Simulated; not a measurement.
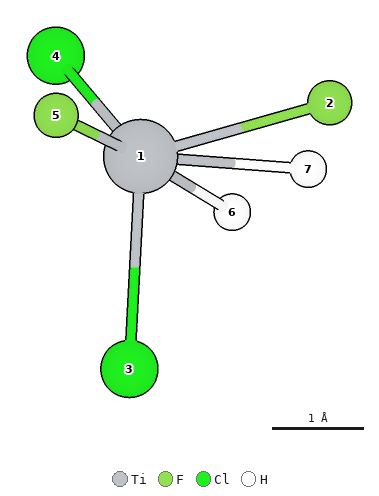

**Figure 1.** The structure as given in the input (ball-and-stick view, seen at a tilt; atoms are numbered from 1 in the order of the input). Sticks mark near contacts.

## Geometry relaxation of TiH₂Cl₂F₂ (part 1 of 2)

TiH₂Cl₂F₂, computed with RKS B3LYP-D4/def2-SVP.

The input holds or restrains some coordinates. It belongs to a series of runs on one base structure; here: pulled along the bonds that form and break, towards end B. Figures and captions count atoms from 1; the log counts them from 0 in places.

Log
```
The last accepted step is kept in [file] (removed where the run ends without a failure and the disk answers)
Engine: dft, aarch64-unknown-linux-gnu
Functional definition: B3LYP
  parameter a0 = 0.2
  parameter ax = 0.72
  parameter ac = 0.81
  exchange = (1 - a0 - ax)*slater_x + ax*b88_x + a0*exact_x
  correlation = (1 - ac)*vwn_rpa_c + ac*lyp_c
1131 factors; integrals over basis functions are off by at most 4.5e-4 eV
mean field evaluation 1: about -53606.4966 eV, gradient 6.4e1 eV
mean field evaluation 2: about -52955.7831 eV, gradient 4.8e2 eV
mean field evaluation 4: about -53605.9410 eV, gradient 8.1e1 eV
mean field evaluation 8: about -53616.4742 eV, gradient 7.8e-2 eV
mean field -53616.51239078 eV, -1970.3704877836 hartree, gradient 1.1e-5 eV, S^2 0.000000; 0 other end points of the search recorded, 0 dependent functions left out
the calculation of the forces begins
reference -53616.51274710 eV, -1970.3705008784 hartree; 38, 38 occupied and 67, 67 virtual orbitals, 1131 factors
relax step   1: F+E_penalty+E_count = -53616.82749797 eV  Δ(F+E_penalty+E_count) = +0.000e0 eV  max|allowed force component| = 3.121e0 eV/Å  E_restraint = 25.89650392 eV  max|allowed force component, restraints' pulls added| = 2.386e1 eV/Å  Δτ_max = 0.0000 Å  (58 SCF iters, accepted)
  distance Ti 0 - H 5 = 2.0000 Å
  distance H 6 - F 1 = 1.5081 Å
  distance Ti 0 - F 1 = 2.1800 Å
  distance H 6 - H 5 = 1.1063 Å
these checks for a lower state are left out or cut short: starts, cluster_reference, orbital_swaps, neighbouring_geometries, increment
1131 factors; integrals over basis functions are off by at most 7.4e-4 eV
mean field evaluation 16: about -53615.8563 eV, gradient 1.4e-1 eV
mean field -53615.89003786 eV, -1970.3476167359 hartree, gradient 1.2e-5 eV, S^2 0.000000; 0 other end points of the search recorded, 0 dependent functions left out
[... from here on the field's lines of each further geometry are left out, up to the last ...]
relax step   2: F+E_penalty+E_count = -53616.18670735 eV  Δ(F+E_penalty+E_count) = +6.408e-1 eV  max|allowed force component| = 2.702e0 eV/Å  E_restraint = 11.79115228 eV  max|allowed force component, restraints' pulls added| = 1.661e1 eV/Å  Δτ_max = 0.1949 Å  (46 SCF iters, accepted)
relax step   3: F+E_penalty+E_count = -53616.57169021 eV  Δ(F+E_penalty+E_count) = -3.850e-1 eV  max|allowed force component| = 2.359e0 eV/Å  E_restraint = 3.44218263 eV  max|allowed force component, restraints' pulls added| = 9.638e0 eV/Å  Δτ_max = 0.1949 Å  (47 SCF iters, accepted)
relax step   4: F+E_penalty+E_count = -53616.86915488 eV  Δ(F+E_penalty+E_count) = -2.975e-1 eV  max|allowed force component| = 2.348e0 eV/Å  E_restraint = 0.21033382 eV  max|allowed force component, restraints' pulls added| = 4.262e0 eV/Å  Δτ_max = 0.1940 Å  (45 SCF iters, accepted)
relax step   5: F+E_penalty+E_count = -53617.53401416 eV  Δ(F+E_penalty+E_count) = -6.649e-1 eV  max|allowed force component| = 1.281e0 eV/Å  E_restraint = 0.02381075 eV  max|allowed force component, restraints' pulls added| = 1.281e0 eV/Å  Δτ_max = 0.1911 Å  (42 SCF iters, accepted)
relax step   6: F+E_penalty+E_count = -53617.84473710 eV  Δ(F+E_penalty+E_count) = -3.107e-1 eV  max|allowed force component| = 6.290e-1 eV/Å  E_restraint = 0.01267751 eV  max|allowed force component, restraints' pulls added| = 7.888e-1 eV/Å  Δτ_max = 0.1999 Å  (43 SCF iters, accepted)
relax step   7: F+E_penalty+E_count = -53618.05662098 eV  Δ(F+E_penalty+E_count) = -2.119e-1 eV  max|allowed force component| = 5.125e-1 eV/Å  E_restraint = 0.00558027 eV  max|allowed force component, restraints' pulls added| = 5.125e-1 eV/Å  Δτ_max = 0.1999 Å  (42 SCF iters, accepted)
relax step   8: F+E_penalty+E_count = -53618.16240644 eV  Δ(F+E_penalty+E_count) = -1.058e-1 eV  max|allowed force component| = 3.920e-1 eV/Å  E_restraint = 0.00274424 eV  max|allowed force component, restraints' pulls added| = 3.920e-1 eV/Å  Δτ_max = 0.1997 Å  (42 SCF iters, accepted)
relax step   9: F+E_penalty+E_count = -53618.17925483 eV  Δ(F+E_penalty+E_count) = -1.685e-2 eV  max|allowed force component| = 2.748e-1 eV/Å  E_restraint = 0.00160180 eV  max|allowed force component, restraints' pulls added| = 1.860e-1 eV/Å  Δτ_max = 0.0733 Å  (36 SCF iters, accepted)
relax step  10: F+E_penalty+E_count = -53618.21685450 eV  Δ(F+E_penalty+E_count) = -3.760e-2 eV  max|allowed force component| = 2.121e-1 eV/Å  E_restraint = 0.00243540 eV  max|allowed force component, restraints' pulls added| = 2.889e-1 eV/Å  Δτ_max = 0.2000 Å  (36 SCF iters, accepted)
relax step  11: F+E_penalty+E_count = -53618.22849513 eV  Δ(F+E_penalty+E_count) = -1.164e-2 eV  max|allowed force component| = 1.164e0 eV/Å  E_restraint = 0.02429541 eV  max|allowed force component, restraints' pulls added| = 2.209e0 eV/Å  Δτ_max = 0.1987 Å  (35 SCF iters, rejected (line search))
relax step  12: F+E_penalty+E_count = -53618.23799480 eV  Δ(F+E_penalty+E_count) = -2.114e-2 eV  max|allowed force component| = 2.113e-1 eV/Å  E_restraint = 0.00323653 eV  max|allowed force component, restraints' pulls added| = 3.976e-1 eV/Å  Δτ_max = 0.0993 Å  (35 SCF iters, accepted)
relax step  13: F+E_penalty+E_count = -53618.25914268 eV  Δ(F+E_penalty+E_count) = -2.115e-2 eV  max|allowed force component| = 2.554e-1 eV/Å  E_restraint = 0.00317024 eV  max|allowed force component, restraints' pulls added| = 3.578e-1 eV/Å  Δτ_max = 0.0999 Å  (36 SCF iters, accepted)
relax step  14: F+E_penalty+E_count = -53618.27631450 eV  Δ(F+E_penalty+E_count) = -1.717e-2 eV  max|allowed force component| = 2.758e-1 eV/Å  E_restraint = 0.00331231 eV  max|allowed force component, restraints' pulls added| = 2.189e-1 eV/Å  Δτ_max = 0.1272 Å  (36 SCF iters, accepted)
relax step  15: F+E_penalty+E_count = -53618.30200916 eV  Δ(F+E_penalty+E_count) = -2.569e-2 eV  max|allowed force component| = 3.776e-1 eV/Å  E_restraint = 0.00268949 eV  max|allowed force component, restraints' pulls added| = 9.504e-2 eV/Å  Δτ_max = 0.2000 Å  (36 SCF iters, accepted)
relax step  16: F+E_penalty+E_count = -53618.26933034 eV  Δ(F+E_penalty+E_count) = +3.268e-2 eV  max|allowed force component| = 1.677e0 eV/Å  E_restraint = 0.02971990 eV  max|allowed force component, restraints' pulls added| = 2.994e0 eV/Å  Δτ_max = 0.1721 Å  (34 SCF iters, rejected (line search))
relax step  17: F+E_penalty+E_count = -53618.30386301 eV  Δ(F+E_penalty+E_count) = -1.854e-3 eV  max|allowed force component| = 3.361e-1 eV/Å  E_restraint = 0.00362948 eV  max|allowed force component, restraints' pulls added| = 2.142e-1 eV/Å  Δτ_max = 0.0542 Å  (35 SCF iters, accepted)
the calculation of the forces begins
reference -53618.01740401 eV, -1970.4257959997 hartree; 38, 38 occupied and 67, 67 virtual orbitals, 1131 factors
relax step  18: F+E_penalty+E_count = -53618.30337024 eV  Δ(F+E_penalty+E_count) = +4.928e-4 eV  max|allowed force component| = 3.550e-1 eV/Å  E_restraint = 0.00264519 eV  max|allowed force component, restraints' pulls added| = 3.650e-2 eV/Å  Δτ_max = 0.0064 Å  (31 SCF iters, accepted)
```

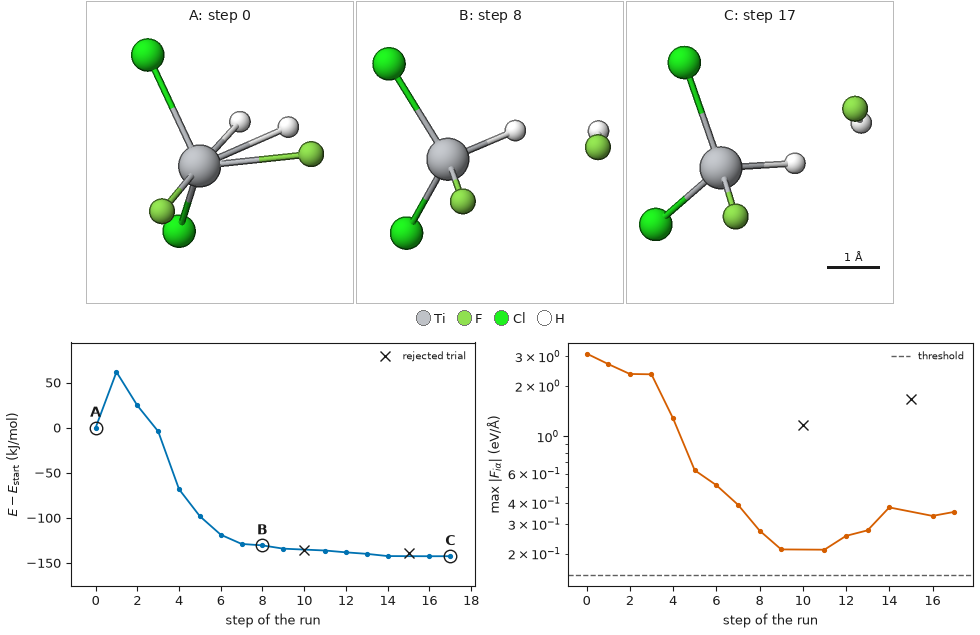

**Figure 2.** Frames of the restrained relaxation (ball-and-stick view, seen at a tilt) above the curves, on which the letters mark them (the first geometry is step 0 here and step 1 in the log).

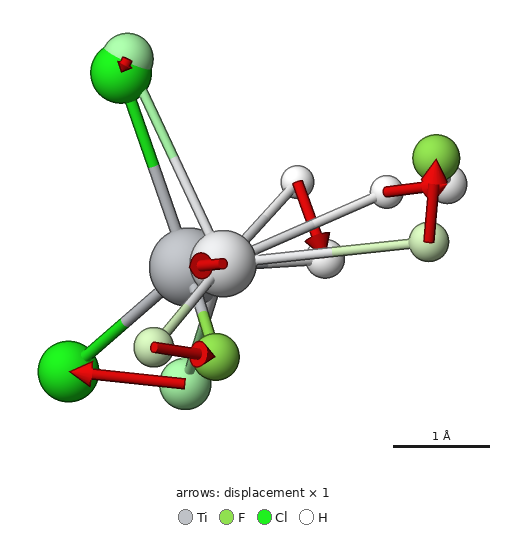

**Figure 3.** Start (faint) and end (solid) with the displacements as red arrows, at true length (ball-and-stick view, seen at a tilt). The two geometries are laid on each other by the best rigid fit. The atom that moves furthest after the best rigid fit is Cl3 (1.23 Å). By element the largest moves are Cl 1.23 Å, H 0.94 Å, F 0.91 Å, Ti 0.66 Å. Distances before and after: Ti1–F2 2.180 → 3.021 Å, Ti1–H7 2.139 → 2.843 Å, F2–H7 1.508 → 0.928 Å, Ti1–H6 2.000 → 1.695 Å. New bonds form: F2–H7 (1.51 → 0.93 Å). Bonds break: Ti1–F2 (2.18 → 3.02 Å), Ti1–H7 (2.14 → 2.84 Å). Among the angles that change: F5–Ti1–H6 176.5° → 109.5°, Cl4–Ti1–H6 72.9° → 107.6°, Cl3–Ti1–H6 67.1° → 99.6°. The energy falls by 142.4 kJ/mol in 17 geometry steps. The largest force component goes from 3.1 to 0.35 eV/Å. The line search rejected the trial steps at points 10, 15 (counted from 0) and went back. (Atoms are counted from 1 in the order of the input.)

```
  distance Ti 0 - H 5 = 1.6946 Å
  distance H 6 - F 1 = 0.9283 Å
  distance Ti 0 - F 1 = 3.0212 Å
  distance H 6 - H 5 = 1.8604 Å
1131 factors; integrals over basis functions are off by at most 1.3e-3 eV
mean field -53618.01704853 eV, -1970.4257829362 hartree, gradient 1.8e-5 eV, S^2 0.000000; 1 other end points of the search recorded, 0 dependent functions left out
the calculation of the forces begins
reference -53618.01740401 eV, -1970.4257959997 hartree; 38, 38 occupied and 67, 67 virtual orbitals, 1131 factors
Total energy: -53618.30372571 eV, -1970.4363181283 hartree
Atom 0 at     0.410230     0.269020    -0.433980 Å, force     0.020988     0.094339     0.354961 eV/Å
Atom 1 at    -0.614745     0.588094     2.390043 Å, force    -0.112039    -0.089688    -0.235280 eV/Å
Atom 2 at     1.910979     0.159308    -1.992256 Å, force    -0.006264     0.003461     0.004828 eV/Å
Atom 3 at    -1.094582     1.772383    -0.860439 Å, force    -0.006916     0.004459    -0.000908 eV/Å
Atom 4 at    -0.171474    -1.306897    -0.045681 Å, force    -0.002604    -0.012088     0.007062 eV/Å
Atom 5 at     1.366646     0.847851     0.839563 Å, force    -0.089539    -0.068353    -0.125139 eV/Å
Atom 6 at     0.271945     0.859040     2.343749 Å, force     0.196373     0.067871    -0.005524 eV/Å
Dipole moment:     0.243807     0.104780     0.000256 e Å
```

Trajectory as extended XYZ (Å, eV, eV/Å), 18 frames, from step=1 to step=18
```
7
Properties=species:S:1:pos:R:3:forces:R:3 step=1 energy=-53616.82750
Ti    0.0000    0.0000    0.0000    0.3493   0.6025   1.0427
F     0.0000    0.0000    2.1800   -0.1071  -0.2071  -2.9937
Cl    2.2349    0.0000   -0.7892   -2.0524  -0.5041   0.2743
Cl   -1.1163    1.9339   -0.7892    0.7939  -2.0665   0.4915
F    -0.8619   -1.4933   -0.6094    1.2450   2.1463   0.9595
H     1.0489    1.5818    0.6306   -0.6489  -0.7712   3.1213
H     0.7734    1.1664    1.6182    0.4203   0.8000  -2.8957
7
Properties=species:S:1:pos:R:3:forces:R:3 step=2 energy=-53616.18671
Ti    0.0373    0.0567   -0.1298    0.6100   1.0828   0.4813
F     0.0476    0.0713    2.2868    1.0858   1.5994  -2.7018
Cl    2.2217   -0.0049   -0.7907   -1.4345  -0.5099  -0.1942
Cl   -1.1115    1.9193   -0.7882    0.5267  -1.5522   0.0494
F    -0.8493   -1.4716   -0.6010    0.9643   1.6234   0.8533
H     1.0398    1.5705    0.5133   -0.8036  -0.9219   2.1471
H     0.6934    1.0476    1.7505   -0.9486  -1.3217  -0.6352
7
Properties=species:S:1:pos:R:3:forces:R:3 step=3 energy=-53616.57169
Ti    0.0753    0.1168   -0.2698    0.2254   0.4316  -0.0728
F     0.1015    0.1525    2.3856    1.3475   2.0053  -2.3585
Cl    2.2117   -0.0120   -0.8001   -0.4694  -0.4895  -0.6263
Cl   -1.1088    1.9063   -0.7940    0.0761  -0.7132  -0.3829
F    -0.8382   -1.4536   -0.5895    0.9340   1.5581   0.9363
H     1.0206    1.5466    0.4212   -0.8284  -0.9161   1.4588
H     0.6168    0.9322    1.8877   -1.2852  -1.8762   1.0454
7
Properties=species:S:1:pos:R:3:forces:R:3 step=4 energy=-53616.86916
Ti    0.1178    0.1820   -0.4446   -0.3386  -0.6051   0.0334
F     0.1395    0.2077    2.4841   -1.5063  -2.3077   0.8185
Cl    2.2258   -0.0371   -0.8582    0.3189  -0.3759  -0.8168
Cl   -1.1235    1.9052   -0.8398   -0.3220   0.0755  -0.6505
F    -0.8082   -1.4046   -0.5442    0.9685   1.6146   0.7722
H     0.9559    1.4724    0.3803   -0.6441  -0.7491   1.1975
H     0.5718    0.8633    2.0633    1.5236   2.3478  -1.3544
7
Properties=species:S:1:pos:R:3:forces:R:3 step=5 energy=-53617.53401
Ti    0.1601    0.2399   -0.5046   -0.2208  -0.4628   0.2169
F     0.1000    0.1403    2.5005   -0.0538  -0.0977  -0.3678
Cl    2.2466   -0.0872   -1.0414   -0.1627  -0.0459  -0.4813
Cl   -1.1556    1.9022   -0.9953    0.0400  -0.1171  -0.4528
F    -0.7496   -1.3113   -0.4262    0.7727   1.2808   0.4890
H     0.8954    1.4175    0.4916   -0.3985  -0.6120   0.6777
H     0.5821    0.8875    2.2164    0.0230   0.0546  -0.0818
```

Cost: the B3LYP-D4/def2-SVP relaxation behind this (7 atoms in its input) needed 75 s of wall time on 2 threads of Arm Neoverse V1, with a peak memory of 0.27 GiB. The command was `dft run input.yaml --threads 2 --pin off --max-ram 3072MiB --backend cpu --events-out ev --progress --plain --runs-dir out`. The host was shared, and the program was a development build.
